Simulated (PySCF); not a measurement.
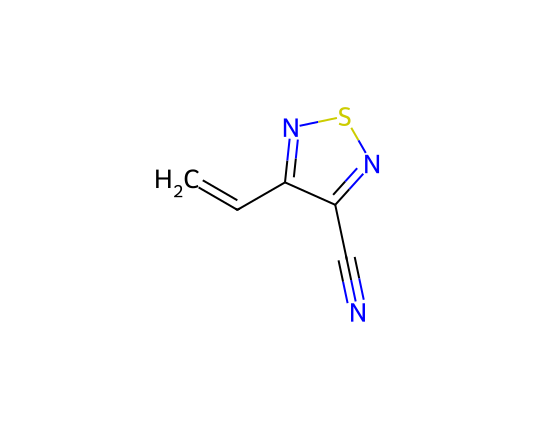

Simulated data, not a measurement (program: PySCF).

A structural formula.

Q: Give its SMILES.

A: C=Cc1nsnc1C#N

Q: What is the molecular formula?

A: C5H3N3S.

Q: An optimisation with GFN2-xTB gave a structure of which point group?

A: Cs. Other conformers may differ.

Time and hardware: the TDDFT PBE0/def2-SVPD run behind this (12 atoms in its input) took 38 s of wall time on one thread of Arm Neoverse V1, with a peak memory of 0.89 GiB. The host was shared, so the time is rough.
